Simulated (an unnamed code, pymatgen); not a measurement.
## Indexing a powder pattern

Radiation: Cu Kα1 X-rays, λ = 1.54056 Å. One phase. It contains Fe, Cr, Si and N. Its calculated density is 6.14 g/cm³.

Simulated with pymatgen: kinematic powder X-ray diffraction, neutral independent atoms without anomalous dispersion, Lorentz-polarisation factor of an unpolarised beam without monochromator; no thermal factor. In this Laue class inequivalent planes fall at the same angle; a line is named by one strong member, which may differ between radiations. Listed are lines of intensity 0.1 or more between 10° and 70°.

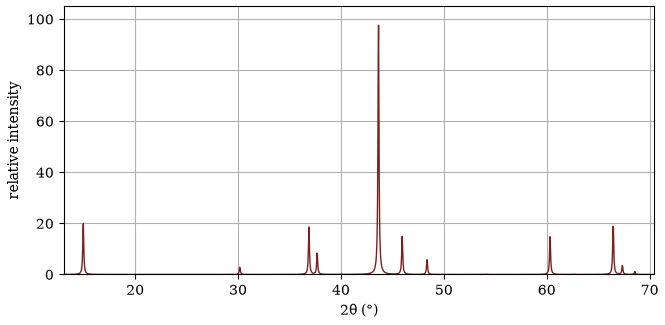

| 2θ (°) | I |
| --- | --- |
| 14.951 | 20.2 |
| 30.164 | 3.0 |
| 36.887 | 18.6 |
| 37.688 | 8.3 |
| 40.007 | 0.1 |
| 43.643 | 100.0 |
| 45.947 | 14.9 |
| 48.363 | 6.1 |
| 54.175 | 0.1 |
| 60.321 | 15.1 |
| 62.718 | 0.1 |
| 66.456 | 20.1 |
| 67.348 | 3.6 |
| 68.555 | 1.2 |

**Task.** Index the lines, give the cell and say what the absences tell of the space group.

The lines index on hexagonal axes, where 1/d² = 4(h² + hk + k²)/(3a²) + l²/c². Least squares over the listed lines gives 4/(3a²) = 0.168693 and 1/c² = 0.007132 Å⁻².

```
2θ (°)  1/d² obs  hkl  1/d² calc
14.951   0.02853  002    0.02853
30.164   0.11411  004    0.11411
36.887   0.16869  100    0.16869
37.688   0.17583  101    0.17582
40.007   0.19722  012    0.19722
43.643   0.23288  103    0.23288
45.947   0.25675  006    0.25675
48.363   0.28280  014    0.28280
54.175   0.34946  007    0.34946
60.321   0.42545  106    0.42544
62.718   0.45643  008    0.45644
66.456   0.50608  110    0.50608
67.348   0.51815  107    0.51815
68.555   0.53460  112    0.53461
```

Cell: a = 2.8114 Å, c = 11.8413 Å; volume 81.1 Å³.

In the true structure no condition holds for general hkl: the lattice is primitive. The space group sets no further condition on zones or rows. Absences alone leave P3, P-3, P312, P321, P3m1, P31m, P-31m, P-3m1, P6, P-6, P6/m, P622, P6mm, P-6m2, P-62m and P6/mmm; intensities must choose among them.

The cell's mass is ρV/1.6605 = 300 u, which 2 × CrFeSiN (149.93 u each) matches.

The structure behind the pattern is CrFeSiN in P-3m1 (no. 164):

```
site  atom    x    y       z
  2d    Fe  1/3  2/3  0.0893
  2d    Cr  2/3  1/3  0.5914
  2d    Si  2/3  1/3  0.2450
  1a     N    0    0       0
  1b     N    0    0     1/2
```

A made-up structure: cell and coordinates come from a PBE relaxation of a made-up starting structure.

Measured cost of the runs behind these results (CrFeSiN), all on 4 threads of Intel Xeon Platinum 8581C at 2.10GHz (Emerald Rapids), shared host:

| program | run | level | atoms | k-mesh | cutoff | wall time |
| --- | --- | --- | --- | --- | --- | --- |
| pymatgen | X-ray powder pattern | – | – | – | – | 1.4 s |
| unnamed code | cell relaxation | PBE, spin-polarised | 8 | 11×11×3 | 420 eV | 86 s |

[Logs are printed without paths, hosts, clocks, repeated set-up lines and the standing remarks that a program may print on its own settings, such as how far it seeks lower states.]

[A formula made up here can match a known compound.]
